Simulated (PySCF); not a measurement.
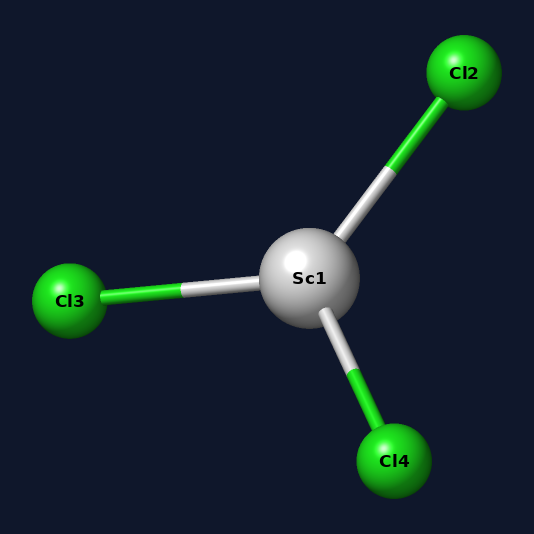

Charge 0, singlet. The geometry was computed by an optimisation with PBE0/def2-SVP.

Estimate the angles Cl2–Sc1–Cl3.

```json
{"angle": "Cl2–Sc1–Cl3", "degrees": "120.0"}
```

The search tried a few shapes and spins; others may lie lower.

The run behind this (4 atoms in its input) took 9.3 s (wall time) on 4 threads (processor not recorded).
